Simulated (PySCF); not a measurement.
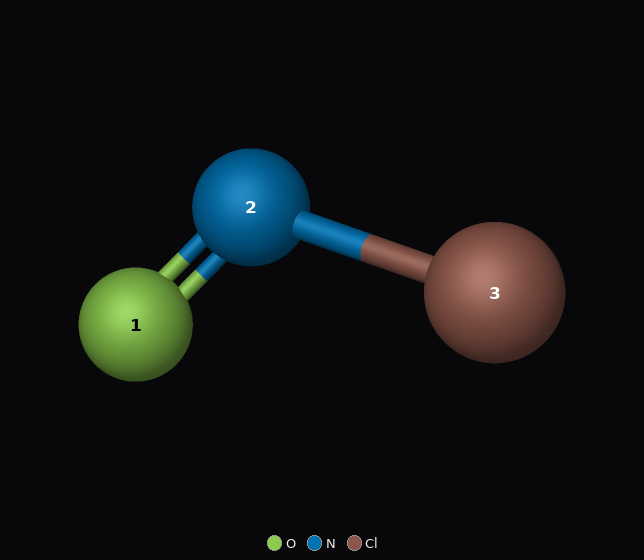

Atoms carry their numbers in the input. The computed structure is the end point of a PBE0-D3(BJ)/def2-SVP optimisation. No frequency run is at hand to confirm it as a minimum.

Which atoms are bonded, and how long are the bonds?

```json
{"bond": "O1–N2", "length (Å)": "1.130", "order": "double"}
{"bond": "N2–Cl3", "length (Å)": "1.961", "order": "single"}
```

Time and hardware: the PBE0-D3(BJ)/def2-SVP geometry optimisation behind this (3 atoms in its input) took 2.3 s on one thread of Arm Neoverse V2, with a peak memory of 0.26 GiB. The host was shared with other jobs, which can slow a run.
